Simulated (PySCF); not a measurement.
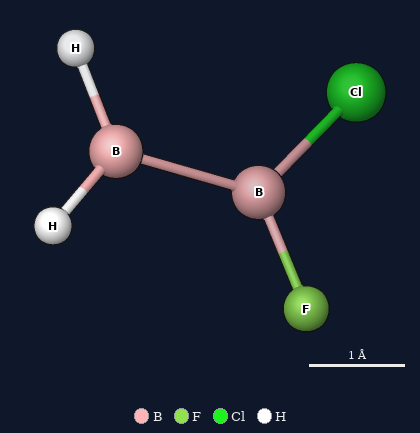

**Figure 1.** The input geometry (ball-and-stick view, seen at a tilt).

## Run report: B$_{2}$H$_{2}$ClF, localise calculation

The run: localise calculation of B$_{2}$H$_{2}$ClF, SMILES BB(F)Cl. Method and program: HF/6-311G, RHF, sfX2C, IEF-PCM solvent nitromethane (PySCF 2.14.0).

Some settings of this run were made unusual or wrong on purpose. The geometry comes from this level: GFN2-xTB.

## Input file (job.py)
```python
import numpy
from pyscf import gto, scf, lo, solvent

molecule = gto.M(
    atom='''
B     -0.788658     1.564410    -0.016573
B      0.733214    -1.245008     0.142542
F      2.315897    -1.803914     2.013371
Cl     0.408729    -3.673023    -2.009554
H     -2.128776     2.073294    -1.694895
H     -0.540405     3.084260     1.565109
''',
    unit='bohr',
    charge=0,
    basis='6-311g',
    max_memory=1860,
    cart=True,
    verbose=4,
)

calc0 = scf.RHF(molecule)
calc0 = calc0.sfx2c1e()
calc0 = calc0.PCM()
calc0.with_solvent.method = 'IEF-PCM'
calc0.with_solvent.eps = 36.562
calc0.conv_tol = 0.001
calc0.kernel()

energy = calc0.e_tot
print('Final energy', energy)
occ = calc0.mo_coeff[:, 0:molecule.nelec[0]]
loc = lo.ER(molecule, occ).kernel()
r1 = numpy.einsum('xij,ip,jp->px', molecule.intor('int1e_r'), loc, loc)
spread = numpy.einsum('ij,ip,jp->p', molecule.intor('int1e_r2'), loc, loc) - (r1 ** 2).sum(1)
centres = r1 * 0.529177
print('orbital  centre (A)  spread (bohr^2)')
for i, (c, s) in enumerate(zip(centres, spread), 1):
    print('%3d %9.4f %9.4f %9.4f %9.4f' % (i, *c, s))
```

Run as:
```bash
OMP_NUM_THREADS=1 python job.py
```

## What the program printed
```
PySCF version 2.14.0

[INPUT] num. atoms = 6
[INPUT] num. electrons = 38
[INPUT] charge = 0
[INPUT] spin (= nelec alpha-beta = 2S) = 0
[INPUT] symmetry False subgroup None
[INPUT] Mole.unit = bohr
[INPUT] Cartesian GTO integrals (6d 10f)
[INPUT] Symbol           X                Y                Z      unit          X                Y                Z       unit  Magmom
[INPUT]  1 B     -0.417339840810   0.827850120535  -0.008770053917 AA   -0.788658000000   1.564410000000  -0.016573000000 Bohr   0.0
[INPUT]  2 B      0.388000139527  -0.658829861013   0.075429977999 AA    0.733214000000  -1.245008000000   0.142542000000 Bohr   0.0
[INPUT]  3 F      1.225519915238  -0.954590179260   1.065430050327 AA    2.315897000000  -1.803914000000   2.013371000000 Bohr   0.0
[INPUT]  4 Cl     0.216290072242  -1.943680066785  -1.063410180913 AA    0.408729000000  -3.673023000000  -2.009554000000 Bohr   0.0
[INPUT]  5 H     -1.126499746353   1.097139936337  -0.896899808902 AA   -2.128776000000   2.073294000000  -1.694895000000 Bohr   0.0
[INPUT]  6 H     -0.285970010667   1.632120104552   0.828220015406 AA   -0.540405000000   3.084260000000   1.565109000000 Bohr   0.0

nuclear repulsion = 121.979210977624
number of shells = 38
number of NR pGTOs = 131
number of NR cGTOs = 66
basis = 6-311g
ecp = {}

******** <class 'pyscf.solvent._attach_solvent.PCMsfX2C1eRHF'> ********
method = PCMsfX2C1eRHF
initial guess = minao
damping factor = 0
level_shift factor = 0
DIIS = <class 'pyscf.scf.diis.CDIIS'>
diis_start_cycle = 1
diis_space = 8
diis_damp = 0
SCF conv_tol = 0.001
SCF conv_tol_grad = None
SCF max_cycles = 50
direct_scf = True
direct_scf_tol = 1e-13

******** <class 'pyscf.x2c.sfx2c1e.SpinFreeX2CHelper'> ********
approx = 1e
xuncontract = 1
******** <class 'pyscf.solvent.pcm.PCM'> (In testing) ********

WARN: PCM is an experimental feature. It is still in testing.
Features and APIs may be changed in the future.

lebedev_order = 29 (302 grids per sphere)
eps = 36.562
frozen = False
Set gradient conv threshold to 0.0316228
Initial guess from minao.
PCM E_diel = -0.000159355299490276
Solvent Energy = -0.000159355299490276
init E= -611.348884294233
  HOMO = -0.305376156115382  LUMO = -0.0652647581406995  gap/eV = 6.53376
PCM E_diel = -0.0118869524262201
Solvent Energy = -0.0118869524262201
cycle= 1 E= -610.829291910642  delta_E= 0.52  |g|= 0.51  |ddm|= 1.93
  HOMO = -0.464273127751918  LUMO = -0.0249726580433521  gap/eV = 11.95397
PCM E_diel = -0.00543763699011831
Solvent Energy = -0.00543763699011831
cycle= 2 E= -610.893448071502  delta_E= -0.0642  |g|= 0.29  |ddm|= 0.614
  HOMO = -0.458702626925714  LUMO = 0.00660700266046826  gap/eV = 12.66172
PCM E_diel = -0.00685302495703187
Solvent Energy = -0.00685302495703187
cycle= 3 E= -610.906549525916  delta_E= -0.0131  |g|= 0.0488  |ddm|= 0.206
  HOMO = -0.453026844986898  LUMO = 0.0188724109597568  gap/eV = 12.84103
PCM E_diel = -0.00699630066887529
Solvent Energy = -0.00699630066887529
cycle= 4 E= -610.907404005588  delta_E= -0.000854  |g|= 0.0124  |ddm|= 0.0758
  HOMO = -0.454619072403307  LUMO = 0.0161007768868885  gap/eV = 12.80894
PCM E_diel = -0.00694888588552128
Solvent Energy = -0.00694888588552128
Extra cycle  E= -610.907470661175  delta_E= -6.67e-05  |g|= 0.00483  |ddm|= 0.0218
converged SCF energy = -610.907470661175
Final energy -610.9074706611755

******** <class 'pyscf.lo.edmiston.EdmistonRuedenberg'> ********
conv_tol = 1e-06
conv_tol_grad = None
max_cycle = 100
max_stepsize = 0.05
max_iters = 20
kf_interval = 5
kf_trust_region = 5
ah_start_tol = 1000000000.0
ah_start_cycle = 1
ah_level_shift = 0
ah_conv_tol = 1e-12
ah_lindep = 1e-14
ah_max_cycle = 40
ah_trust_region = 3
init_guess = atomic
algorithm = ciah
Set conv_tol_grad to 0.000316228
Init f(x)= 38.077615607003  |g|= 5.80755
macro= 1  f(x)= 39.330035878155  delta_f= 1.25242  |g|= 2.26823  4 KF 20 Hx
macro= 2  f(x)= 39.55899423106  delta_f= 0.228958  |g|= 0.869089  3 KF 20 Hx
macro= 3  f(x)= 39.604167872892  delta_f= 0.0451736  |g|= 0.204784  4 KF 23 Hx
macro= 4  f(x)= 39.606357994427  delta_f= 0.00219012  |g|= 0.0147937  6 KF 28 Hx
macro= 5  f(x)= 39.606388594836  delta_f= 3.06004e-05  |g|= 0.000418452  3 KF 13 Hx
macro= 6  f(x)= 39.606390041696  delta_f= 1.44686e-06  |g|= 0.000181439  2 KF 7 Hx
macro= 7  f(x)= 39.60639057818  delta_f= 5.36484e-07  |g|= 0.000472136  1 KF 6 Hx
macro= 8  f(x)= 39.606390578181  delta_f= 9.45022e-13  |g|= 5.69691e-05  1 KF 1 Hx
macro X = 8  f(x)= 39.606390578181  |g|= 5.69691e-05  16 intor 24 KF 118 Hx
orbital  centre (A)  spread (bohr^2)
  1    0.2163   -1.9437   -1.0635    0.0180
  2    1.2254   -0.9546    1.0653    0.0562
  3    0.2162   -1.9445   -1.0641    0.2520
  4    0.2168   -1.9402   -1.0603    0.2446
  5    0.2165   -1.9423   -1.0622    0.2562
  6    0.2164   -1.9434   -1.0631    0.2516
  7    0.3878   -0.6590    0.0751    0.1776
  8   -0.4173    0.8277   -0.0088    0.1763
  9    1.2078   -0.9489    1.0440    1.2986
 10    0.2867   -1.4529   -0.6332    2.9017
 11    1.1597   -0.9338    0.9856    2.0119
 12    1.2124   -0.9522    1.0484    1.7931
 13   -0.9467    1.0205   -0.6788    2.8066
 14    1.1857   -0.9410    1.0179    2.0051
 15   -0.3115    1.4216    0.6237    2.8380
 16    0.0966   -1.7453   -1.4364    3.2041
 17   -0.0069    0.0578    0.0217    2.9842
 18   -0.0854   -2.1361   -0.8668    3.6307
 19    0.6079   -2.1398   -1.0507    3.2918
```

## What the run reported

- outcome: converged
- total energy: −610.907471 hartree
- solvation energy: −0.006949 hartree
- basis functions: 66
- HOMO: −12.37 eV
- LUMO: 0.44 eV
- dipole moment: 2.37 D
- hardware: 1 thread of Arm Neoverse V1, 24 GiB of memory available, shared host
- wall time: 32 s
- peak memory: 0.22 GiB

## What went wrong

Some settings of this run were drawn to be unusual or wrong (tied set to false; conv set to 0.001). It converged; results that depend on the unusual settings are not reference values.
